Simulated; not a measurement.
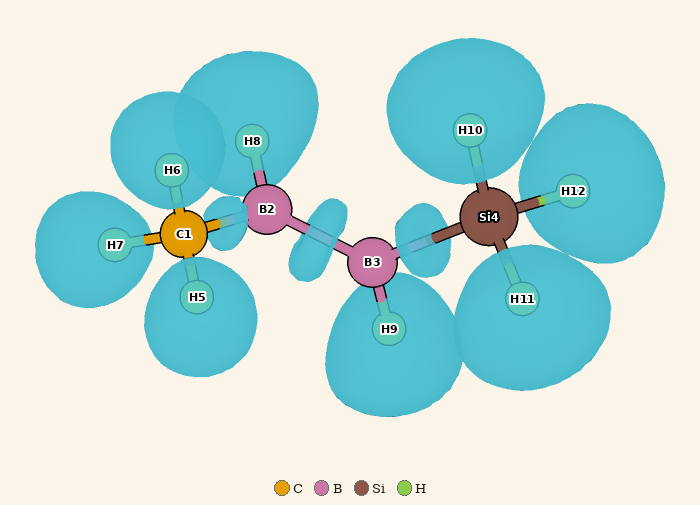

*CH8B2Si. Isosurface of the electron localisation function at 0.9 (cyan), seen from one side. Only the valence region is drawn (cores and ρ < 0.01 e/Å³ removed).*

All numbers below come from an electronic-structure code, RKS B3LYP-D4/6-31G.

Input

```
crystal:
  periodic: [false, false, false]
  atoms:
    - { symbol: C, position_ang: [-0.7419, 2.076, -0.0407] }
    - { symbol: B, position_ang: [0.1018, 0.8353, -0.3203] }
    - { symbol: B, position_ang: [-0.3245, -0.6166, 0.353] }
    - { symbol: Si, position_ang: [0.8831, -2.1692, 0.0313] }
    - { symbol: H, position_ang: [-0.8094, 2.3345, 1.0171] }
    - { symbol: H, position_ang: [-0.3648, 3.0064, -0.5955] }
    - { symbol: H, position_ang: [-1.7968, 1.938, -0.4084] }
    - { symbol: H, position_ang: [1.0991, 0.9373, -1.0171] }
    - { symbol: H, position_ang: [-1.2411, -0.6895, 1.1007] }
    - { symbol: H, position_ang: [2.1788, -1.9208, 0.533] }
    - { symbol: H, position_ang: [0.2382, -3.3347, 0.7723] }
    - { symbol: H, position_ang: [0.8544, -2.4519, -1.3914] }
basis:
  gaussian: { orbitals: "6-31G" }
hamiltonian:
  xc: b3lyp
  dispersion: d4
relax:
  f_tol: 0.02
  max_steps: 50
output:
  orbitals: {}
```

Command:

```sh
dft run input.yaml --threads 1 --pin off --max-ram 2048MiB --backend cpu --events-out ev --progress --plain --runs-dir out
```

The fields are those of the relaxed geometry.

**Identify the bonds, lone pairs and shells in this picture.**

The surface consists of one region between bonded B–B atoms (shared pairs), one region between bonded B–C atoms (shared pairs), one region between bonded B–Si atoms (shared pairs) and eight regions around hydrogen nuclei.

Values along some short contacts:
C–B (1.58 Å): the ELF peaks at about 0.95 between the atoms, as expected for a covalent bond. B–B (1.63 Å): the ELF peaks at about 1 between the atoms; localised, covalent bonding.

Time and hardware: the B3LYP-D4/6-31G relaxation behind this (12 atoms in its input) took 74 s of wall time on one thread of Arm Neoverse V2, with a peak memory of 0.13 GiB. The host was shared, and the program was a development build.
